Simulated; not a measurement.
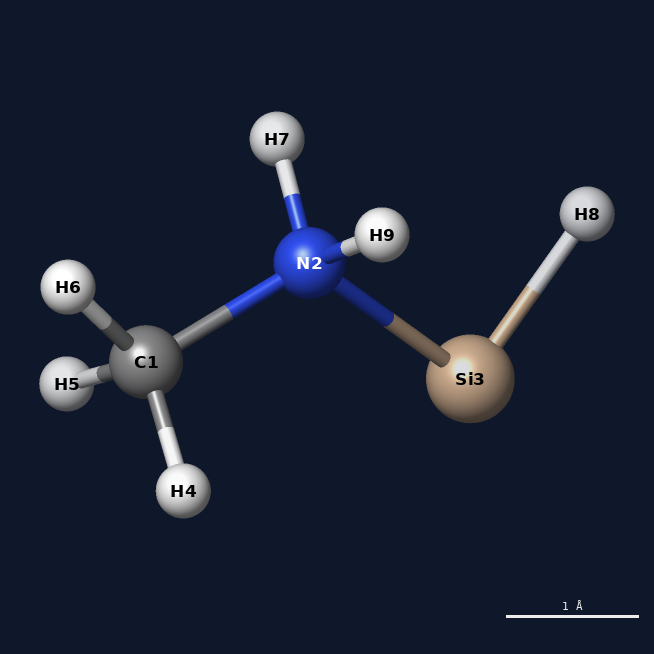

Charge +1, singlet. The geometry was computed by an optimisation with PBE-D4/def2-SVP. No frequency run is at hand to confirm it as a minimum.

What are the angles N2–C1–H4, N2–C1–H6, C1–N2–Si3, C1–N2–H7, C1–N2–H9, Si3–N2–H7, Si3–N2–H9, N2–Si3–H8?

| angle | degrees |
| --- | --- |
| N2–C1–H4 | 109.1 |
| N2–C1–H6 | 110.3 |
| C1–N2–Si3 | 116.4 |
| C1–N2–H7 | 110.2 |
| C1–N2–H9 | 110.1 |
| Si3–N2–H7 | 108.3 |
| Si3–N2–H9 | 107.8 |
| N2–Si3–H8 | 87.4 |

Timing: the calculation behind this (9 atoms in its input) took 13 s on 2 threads of Arm Neoverse V2. The host was shared with other jobs. The program was a development build.
